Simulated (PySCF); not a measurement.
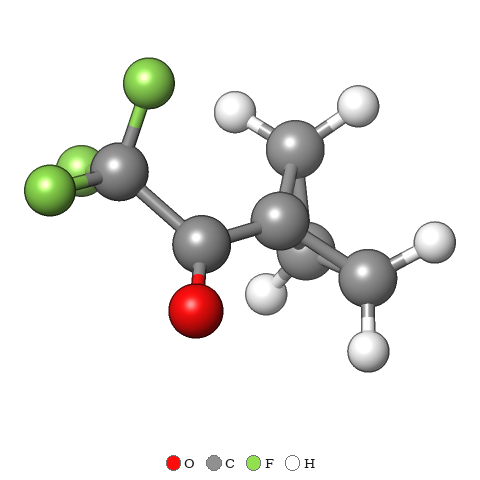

The molecule: C₆H₅F₃O, SMILES O=C(C(F)(F)F)[C@]12C[C@H]1C2.

Vertical TDDFT excitations, PBE0/def2-SVPD in PySCF, at a GFN2-xTB geometry (no frequency check), gas phase.

**What does its absorption spectrum look like?**

The lowest singlet lies at 4.25 eV (292 nm, f = 0.000); the brightest of the first 6 is S2 at 5.60 eV (222 nm), f = 0.280, mainly HOMO → LUMO (94 %). No singlet lies below 3.1 eV (beyond 400 nm), so at this level no vertical transition falls in the visible.


| state | E (eV) | λ (nm) | f | main character |
| --- | --- | --- | --- | --- |
| S1 | 4.25 | 292 | 0.000 | HOMO−1 → LUMO (95 %) |
| S2 | 5.60 | 222 | 0.280 | HOMO → LUMO (94 %) |
| S3 | 6.68 | 186 | 0.007 | HOMO−2 → LUMO (99 %) |
| S4 | 7.54 | 165 | 0.008 | HOMO → LUMO+1 (53 %) |
| S5 | 7.62 | 163 | 0.006 | HOMO−3 → LUMO (52 %) |
| S6 | 7.87 | 158 | 0.007 | HOMO−1 → LUMO+1 (83 %) |

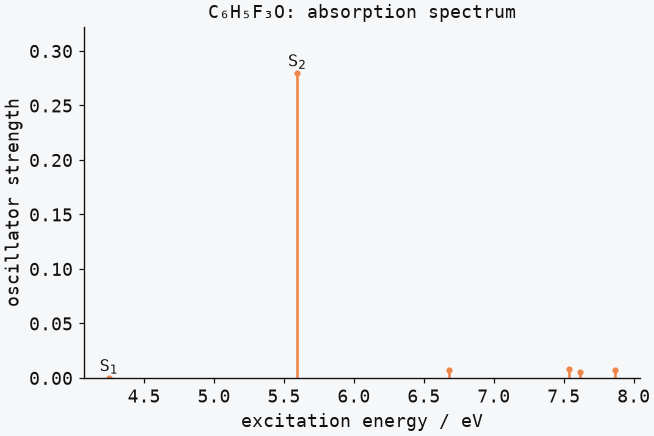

The lowest 6 singlet states are shown.

Note: the tight-binding geometry is rougher than a DFT one and adds to the error; one conformer of a flexible molecule; core orbitals are frozen in the response.

The TDDFT PBE0/def2-SVPD run behind this (15 atoms in its input) took 51 s of wall time on one thread of Arm Neoverse V1, with a peak memory of 1 GiB. The host was shared, so the time is rough.
